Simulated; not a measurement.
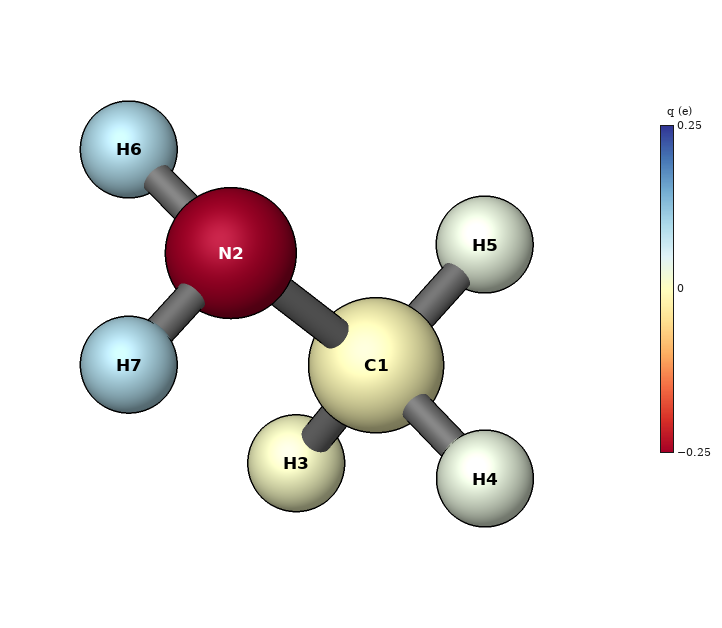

Atoms are coloured by their Mulliken charges. Computed geometry: PBE-D4/def2-SVP optimisation. No frequency run is at hand to confirm it as a minimum. Method: RKS PBE-D4/def2-SVP.

**Which atom carries the highest charge (most positive or least negative)?**

H6, H7 (0.09 e).

**And the lowest?**

N2 (−0.25 e).

List the Mulliken charges.

```
atom  value (e)
  C1      −0.01
  N2      −0.25
  H3       0.01
  H4       0.03
  H5       0.03
  H6       0.09
  H7       0.09
```

Mulliken values depend strongly on the basis set and can even reverse the polarity of a bond.

Cost: the run behind this (7 atoms in its input) needed 7.5 s on 2 threads of Arm Neoverse V1. The host was shared, so the time is rough. The program was a development build.
